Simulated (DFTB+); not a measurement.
C3HO2 (charge −1): energy and gradient calculation

- system: C3HO2, charge −1, SMILES C#CC(=O)[O-]
- method: DFTB2, R-SCC (DFTB+ 25.1)

The geometry comes from this level: GFN2-xTB.

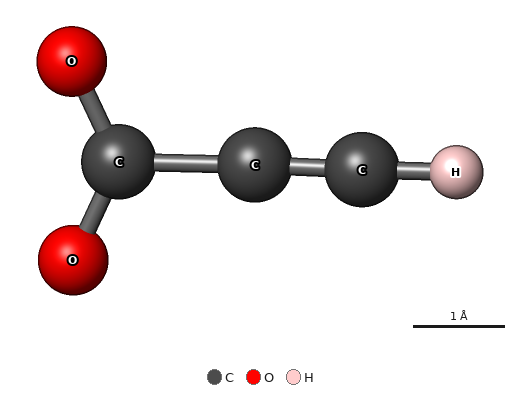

Fig. 1: The input geometry (ball-and-stick view, seen at a tilt).

Summary

| quantity | value |
| --- | --- |
| outcome | converged |
| Mermin free energy | −12.129366 hartree |
| basis functions | 21 |
| largest force | 1.998 eV/Å |
| HOMO | 1.12 eV |
| LUMO | 5.37 eV |
| hardware | 1 thread of Intel Xeon @ 2.90GHz (Ice Lake), 192 GiB of memory available, shared host |
| peak memory | 0.071 GiB |

Settings chosen away from the usual ones: mixer_damping.

The input (dftb_in.hsd)
```
Geometry = GenFormat {
  <<< "geo.gen"
}

Hamiltonian = DFTB {
  SCC = Yes
  SlaterKosterFiles = Type2FileNames {
    Prefix = "slakos/"
    Separator = ""
    Suffix = ".spl"
    LowerCaseTypeName = Yes
  }
  MaxAngularMomentum = {
    C = "p"
    O = "p"
    H = "s"
  }
  Charge = -1
  MaxSCCIterations = 100
  Mixer = Anderson {
    MixingParameter = 0.1
  }
}

Analysis = {
  PrintForces = Yes
}

Options = {
  WriteResultsTag = Yes
}

ParserOptions = {
  ParserVersion = 14
}
```

File geo.gen
```
6 C
C O H
   1  1     -0.849110      0.626030      1.144720
   2  1     -0.208680      0.136070      0.254040
   3  1      0.634210     -0.465200     -0.857650
   4  2      0.530660     -1.693060     -0.980260
   5  2      1.315990      0.353690     -1.488610
   6  3     -1.423080      1.042460      1.927760
```

Launched with:
```bash
dftb+ > output.log
```

Output
```
|  DFTB+ development version (commit: a23bfb2)

Reading input file 'dftb_in.hsd'
Parser version: 14

--------------------------------------------------------------------------------
Reading SK-files:
./slakos/cc.spl
./slakos/co.spl
./slakos/ch.spl
./slakos/oo.spl
./slakos/oh.spl
./slakos/hh.spl
Done.

Processed input in HSD format written to 'dftb_pin.hsd'

Starting initialization...
--------------------------------------------------------------------------------
WARNING!
-> Dipole printed for a charged system : origin dependent quantity
OpenMP threads:              1
Chosen random seed:          227215224
Current stacksize:           unlimited
Mode:                        Static calculation
Self consistent charges:     Yes
SCC-tolerance:                 0.100000E-04
Max. scc iterations:                    100
Shell resolved Hubbard:      No
Spin polarisation:           No
Nr. of up electrons:            13.000000
Nr. of down electrons:          13.000000
Periodic boundaries:         No
Electronic solver:           Relatively robust
Mixer:                       Anderson mixer
Mixing parameter:                  0.100000
Nr. of chrg. vectors to mix:              4
Max. SCC-cycles:                        100
Electronic temperature:              0.100000E-07 H      0.272114E-06 eV
Initial charges:             Set automatically (system chrg:  -0.100E+01)
Included shells:             C:  s, p
                             O:  s, p
                             H:  s
Extra options:
                             Mulliken analysis
                             Force calculation
Force type                   original

--------------------------------------------------------------------------------

***  Geometry step: 0

 iSCC Total electronic   Diff electronic      SCC error
    1   -0.12587377E+02    0.00000000E+00    0.12305426E+01
    2   -0.12588908E+02   -0.12587377E+02    0.12112709E+01
    3   -0.12629528E+02   -0.15306982E-02    0.21637671E+00
    4   -0.12629849E+02   -0.40620179E-01    0.20235949E+00
    5   -0.12632077E+02   -0.32066781E-03    0.22657522E-01
    6   -0.12632123E+02   -0.22278293E-02    0.19038878E-01
    7   -0.12632146E+02   -0.46772225E-04    0.52806351E-02
    8   -0.12632147E+02   -0.22237055E-04    0.99748521E-03
    9   -0.12632147E+02   -0.93104717E-06    0.78408518E-03
   10   -0.12632147E+02   -0.65648358E-07    0.39199127E-03
   11   -0.12632147E+02   -0.98326009E-07    0.20340933E-03
   12   -0.12632147E+02   -0.29391149E-07    0.10167145E-03
   13   -0.12632147E+02   -0.73929876E-08    0.89975257E-04
   14   -0.12632147E+02   -0.58700778E-09    0.15340905E-04
   15   -0.12632147E+02   -0.78418338E-09    0.13289736E-04
   16   -0.12632147E+02   -0.39790393E-12    0.56844787E-05

Total Energy:                      -12.1293655416 H         -330.0568 eV
Extrapolated to 0K:                -12.1293655416 H         -330.0568 eV
Total Mermin free energy:          -12.1293655416 H         -330.0568 eV
Force related energy:              -12.1293655416 H         -330.0568 eV

--------------------------------------------------------------------------------
--------------------------------------------------------------------------------
SCC                                    +       0.01 ( 89.8%)       0.03 ( 94.3%)
--------------------------------------------------------------------------------
Missing                                +       0.00 ( 10.2%)       0.00 (  5.7%)
Total                                  =       0.01 (100.0%)       0.04 (100.0%)
--------------------------------------------------------------------------------
```

File detailed.out
```
Fermi distribution function

Calculation with static geometry

********************************************************************************
 iSCC Total electronic   Diff electronic      SCC error
   16   -0.12632147E+02   -0.39790393E-12    0.56844787E-05
********************************************************************************

 Total charge:    -1.00000000

 Atomic gross charges (e)
 Atom           Charge
    1      -0.32955855
    2      -0.11205674
    3       0.61752306
    4      -0.64440607
    5      -0.64331682
    6       0.11181511

Nr. of electrons (up):     26.00000000
Atom populations (up)
 Atom       Population
    1       4.32955855
    2       4.11205674
    3       3.38247694
    4       6.64440607
    5       6.64331682
    6       0.88818489

l-shell populations (up)
 Atom Sh.   l       Population
    1   1   0       1.24789246
    1   2   1       3.08166609
    2   1   0       1.30290707
    2   2   1       2.80914967
    3   1   0       1.00599736
    3   2   1       2.37647958
    4   1   0       1.76514663
    4   2   1       4.87925945
    5   1   0       1.76524402
    5   2   1       4.87807280
    6   1   0       0.88818489

Orbital populations (up)
 Atom Sh.   l   m       Population  Label
    1   1   0   0       1.24789246  s
    1   2   1  -1       1.07043139  p_y
    1   2   1   0       0.98057012  p_z
    1   2   1   1       1.03066457  p_x
    2   1   0   0       1.30290707  s
    2   2   1  -1       0.92750856  p_y
    2   2   1   0       0.94606968  p_z
    2   2   1   1       0.93557143  p_x
    3   1   0   0       1.00599736  s
    3   2   1  -1       0.76718066  p_y
    3   2   1   0       0.79719799  p_z
    3   2   1   1       0.81210094  p_x
    4   1   0   0       1.76514663  s
    4   2   1  -1       1.40128562  p_y
    4   2   1   0       1.76227352  p_z
    4   2   1   1       1.71570030  p_x
    5   1   0   0       1.76524402  s
    5   2   1  -1       1.68959234  p_y
    5   2   1   0       1.62951995  p_z
    5   2   1   1       1.55896051  p_x
    6   1   0   0       0.88818489  s

Fermi level:                         0.1191789883 H            3.2430 eV
Band energy:                        -5.1413705919 H         -139.9038 eV
TS:                                  0.0000000000 H            0.0000 eV
Band free energy (E-TS):            -5.1413705919 H         -139.9038 eV
Extrapolated E(0K):                 -5.1413705919 H         -139.9038 eV
Input / Output electrons (q):     26.0000000000     26.0000000000

Energy H0:                         -12.8200091054 H         -348.8502 eV
Energy SCC:                          0.1878623738 H            5.1120 eV
Total Electronic energy:           -12.6321467316 H         -343.7382 eV
Repulsive energy:                    0.5027811900 H           13.6814 eV
Total energy:                      -12.1293655416 H         -330.0568 eV
Extrapolated to 0:                 -12.1293655416 H         -330.0568 eV
Total Mermin free energy:          -12.1293655416 H         -330.0568 eV
Force related energy:              -12.1293655416 H         -330.0568 eV

Non-constrained calculation

SCC converged

Total Forces
    1     -0.007729803254      0.005784975020      0.010767939822
    2     -0.002827928903      0.001651032965      0.002688556517
    3     -0.001923156187      0.001098290486      0.002740040341
    4     -0.001896650246     -0.038395132442     -0.005616492673
    5      0.021928719061      0.024167057570     -0.020944256279
    6     -0.007551180469      0.005693776401      0.010364212272

Maximal derivative component:        0.383951E-01 au

Warning: dipole moment is not defined absolutely!
Dipole moment:   -1.23366249    0.89046417    1.64320792 au
Dipole moment:   -3.13565753    2.26333435    4.17661827 Debye
```

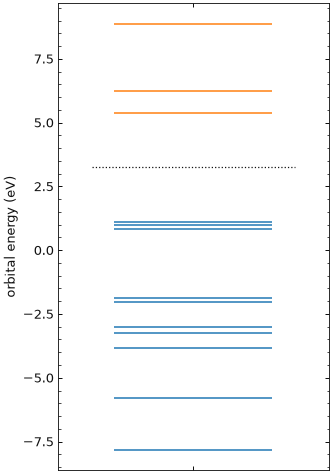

Fig. 2: Orbital energies near the frontier; the dotted line parts filled from empty levels, and levels within 0.02 eV of each other stand side by side. Highest filled 1.12 eV, lowest empty 5.37 eV, 4.25 eV apart.

The DFTB+ run behind this (6 atoms in its input) needed 0.1 s (wall time) on one thread of Intel Xeon Platinum 8375C (Ice Lake). The machine was shared with other jobs, which can slow a run.
